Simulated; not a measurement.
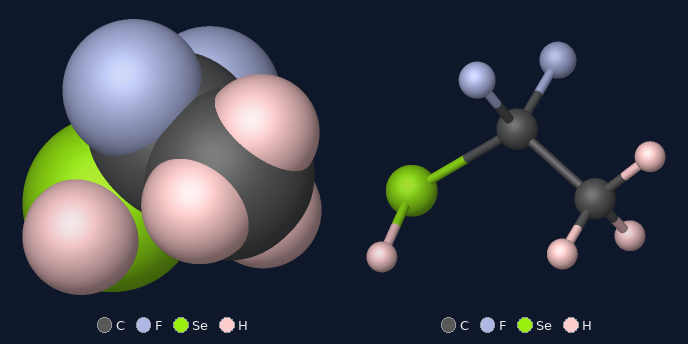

Two views of one molecule.

Computed geometry: PBE0-D4/def2-TZVP optimisation.

Identify the structure.

It has 9 atoms: 2 carbon, 4 hydrogen, 2 fluorine and 1 selenium (C₂H₄F₂Se). As SMILES it reads `CC(F)(F)[SeH]`. It has no ring. Among its groups: C–F bond. The point group is C1. Coordination: 2 C tetrahedral; 1 Se bent.

The parts below concern this one geometry. Atoms keep their numbers from picture to picture.

## Geometry

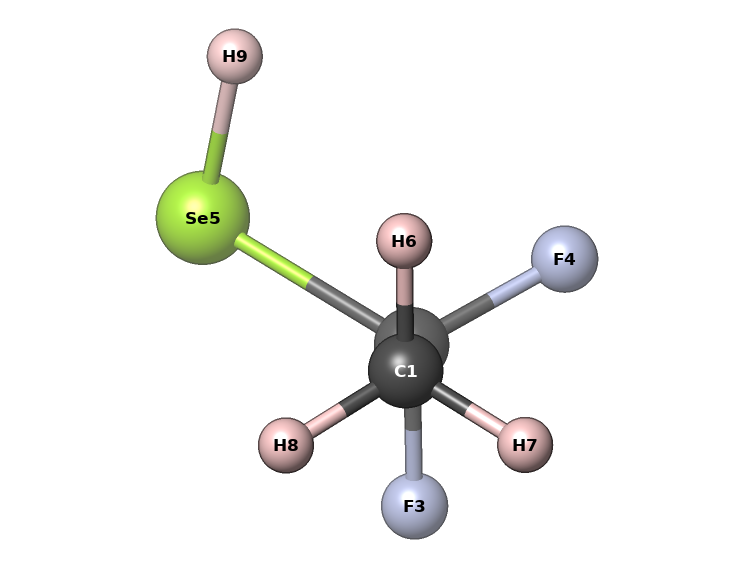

C2 lies behind C1. The molecule seen nearly along the C1–C2 bond, C1 in front. Atoms fade into the background with distance from the viewer.

Question: What is the torsion angle H6–C1–C2–Se5? The sign is positive where the front bond must turn clockwise to cover the back bond.

Answer: −62°, synclinal (gauche). The bonds about C1–C2 are staggered.

## Vibrations

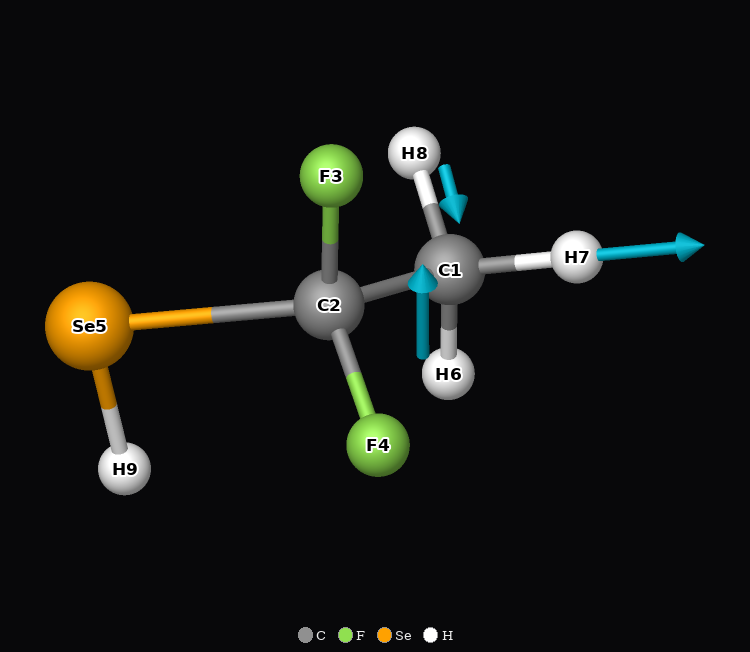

The arrows show one normal mode. Harmonic vibrations computed with RKS PBE0-D4/def2-TZVP at a stationary point of the same level.

Question: What kind of motion is it?

Answer: Mostly out-of-phase stretching of 3 C–H bonds.

Question: Estimate its harmonic wavenumber.

Answer: 3156 cm⁻¹; it is mode 20 of 21 counted from the lowest.

## Dipole moment

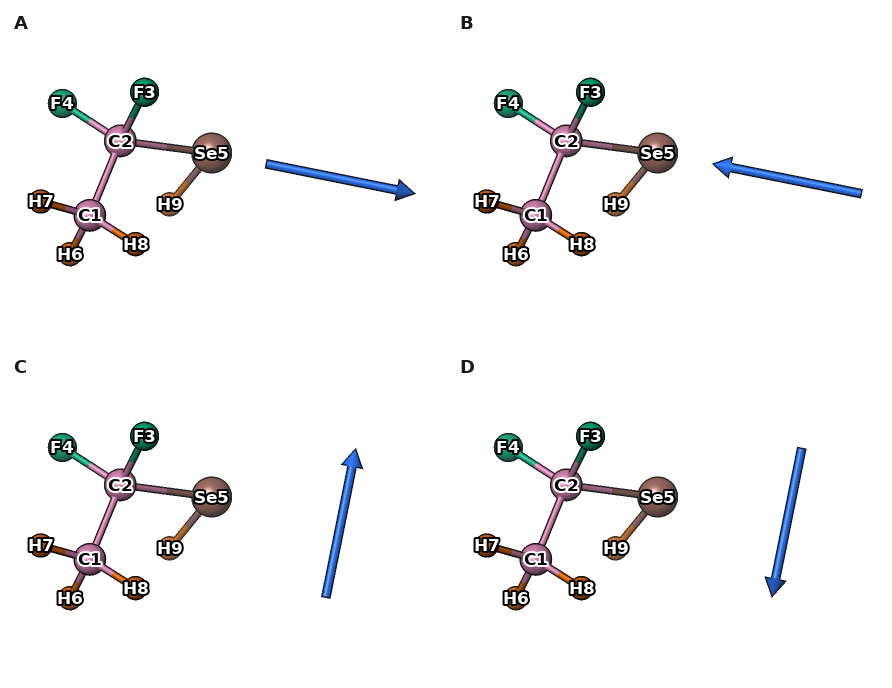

The same molecule four times, each with an arrow. Properties computed with RKS ωB97M-V/def2-TZVPP.

Question: Which arrow points along the dipole moment, from the negative to the positive end?

Answer: D. The dipole moment is 2.26 D; it points from the side of F3 to the side of H6 (the outermost atoms at the two ends).

## Charges

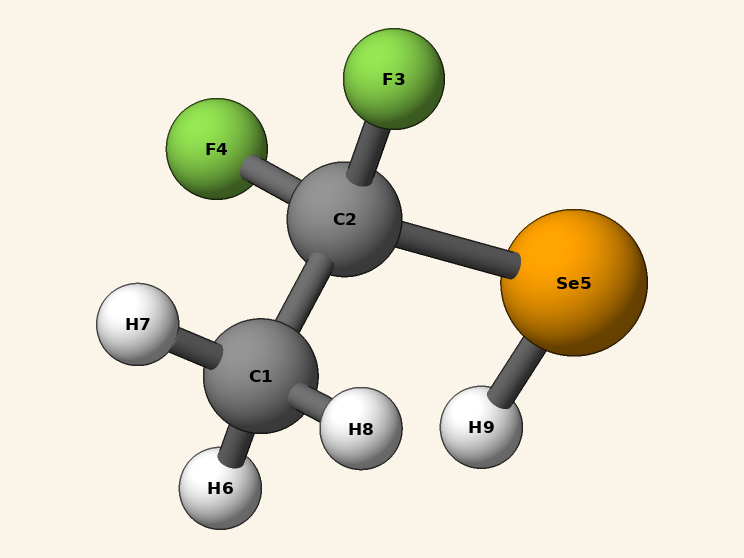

The questions are on Mulliken charges. Level of theory: RKS PBE-D4/def2-TZVPP.

Give the Mulliken charges atom by atom.

```tsv
atom	value (e)
C1	−0.25
C2	0.26
F3	−0.14
F4	−0.14
Se5	−0.08
H6	0.09
H7	0.10
H8	0.11
H9	0.05
```

Mulliken values depend strongly on the basis set and can even reverse the polarity of a bond.

Wall-clock times with 9 atoms in the input: PBE-D4/def2-TZVPP single point, 1.5 s; wB97M-V/def2-TZVPP single point, 6 s; PBE0-D4/def2-TZVP relaxation, 19 s; PBE0-D4/def2-TZVP vibrational analysis, 83 s. They ran on 4 threads of Intel Xeon Platinum 8581C. Launch command: `dft run in.yaml --threads 4 --pin off --events-out ev --progress --plain --max-ram 10444MiB`. Each time covers all that its run computed. The hosts were shared, so the times are rough. The program was a development build.
